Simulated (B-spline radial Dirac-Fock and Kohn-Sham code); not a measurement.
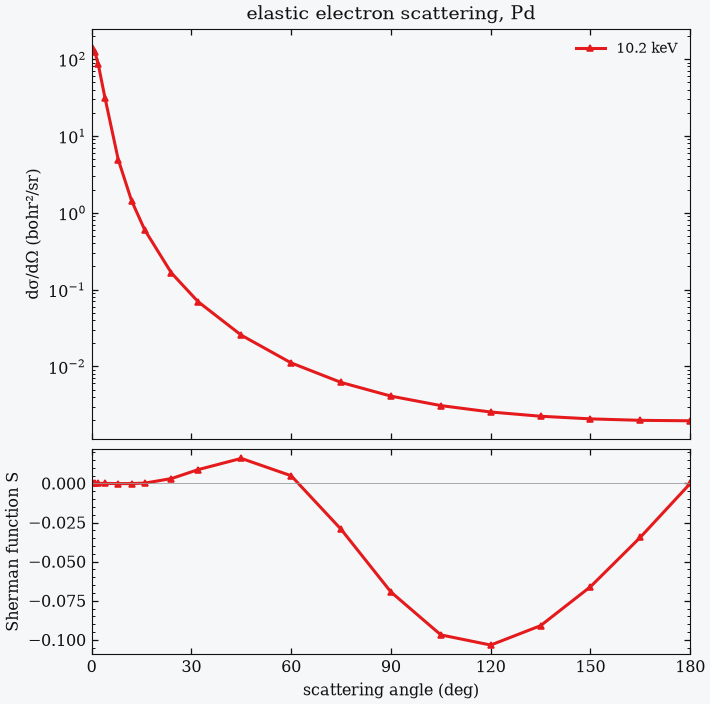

Differential cross section for elastic electron scattering and the Sherman function against angle at 10.2 keV, computed at the marked angles. The figure is for atomic Pd. Computed with a B-spline radial atomic code: Dirac partial waves in the static Dirac–Fock field with Furness–McCarthy exchange, no polarisation or absorption.

> By what factor does the cross section at 10.2 keV drop from 0° to 180°?

From 142 to 0.0020 bohr²/sr, a factor of 72000.

> Where are the minima at 10.2 keV?

There is no marked minimum on this grid.

> How polarised can the scattered electrons become at 10.2 keV?

The Sherman function reaches −0.10 near 120° on this grid.
